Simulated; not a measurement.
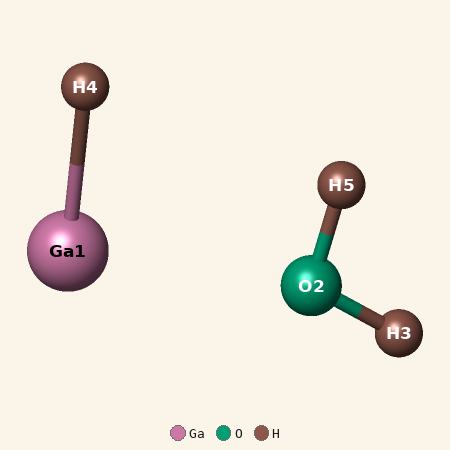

Harmonic vibrations computed with RKS PBE0-D4/def2-TZVP at a stationary point of the same level.

Minimum or transition state?

A minimum: no imaginary frequency, and the lowest mode lies at 142 cm⁻¹.

How many vibrational modes are there, and where do they lie?

9 modes: 142, 196, 258, 369, 631, 1514, 1591, 3831, 3947 cm⁻¹.

Time and hardware: the PBE0-D4/def2-TZVP vibrational analysis behind this (5 atoms in its input) took 27 s on 2 threads of Arm Neoverse V2. The host was shared, so the time is rough. The program was a development build.
